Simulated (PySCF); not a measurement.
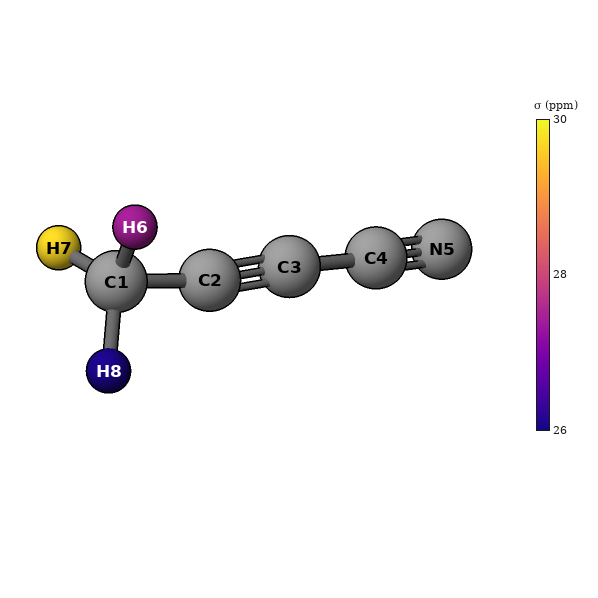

Atoms are coloured by their isotropic NMR shieldings (H only, the others grey). Geometry: a frame of a GFN2-xTB molecular-dynamics simulation, not a minimum. Level of theory: GIAO PBE0/pcSseg-1 NMR shielding, non-relativistic, gas phase (PySCF 2.14.0).

List the isotropic NMR shieldings of the H atoms.

| atom | σ (ppm) |
| --- | --- |
| H6 | 27.46 |
| H7 | 29.69 |
| H8 | 26.10 |

Time and hardware: the PBE0/pcSseg-1 NMR shielding run behind this (8 atoms in its input) needed 11 s (wall time) on one thread (processor not recorded).
